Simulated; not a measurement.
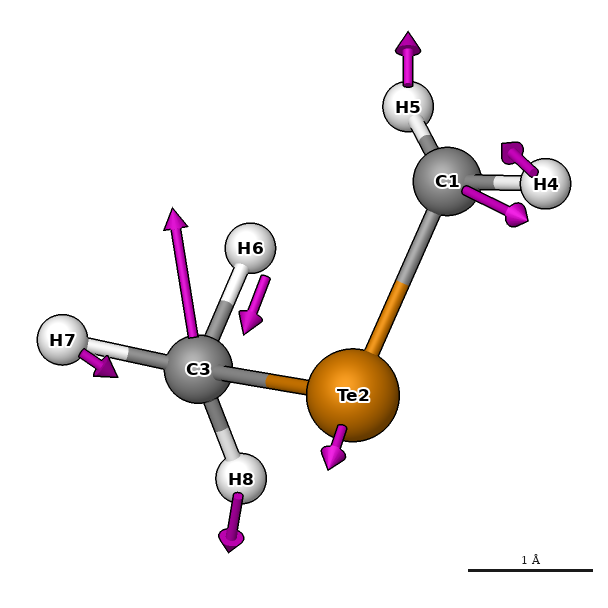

Arrows show the forces on the atoms, 0.2 Å of arrow for 1 eV/Å; forces under a tenth of the largest aren't drawn. State: charge +1, singlet. Level of theory: PBE-D4/def2-TZVPP.

On which atom is the force largest, and how large is it?

On C3: 5.38 eV/Å.

Which bond do the forces act along most?

C3–H8, now 1.026 Å: the forces push its atoms apart, so a first step downhill lengthens it.

List the force components in the frame of the picture (x right, y up, z towards the viewer), in eV/Å.

| atom | Fx | Fy | Fz |
| --- | --- | --- | --- |
| C1 | 2.55 | −1.25 | 3.32 |
| Te2 | −0.58 | −1.76 | 1.39 |
| C3 | −0.86 | 5.31 | −0.05 |
| H4 | −1.33 | 1.23 | −2.02 |
| H5 | 0.00 | 2.23 | −1.07 |
| H6 | −0.91 | −2.37 | 1.04 |
| H7 | 1.52 | −1.03 | −0.43 |
| H8 | −0.40 | −2.34 | −2.19 |

Time and hardware: the PBE-D4/def2-TZVPP run behind this (8 atoms in its input) needed 1.2 s on 4 threads (processor not recorded). The program was a development build.
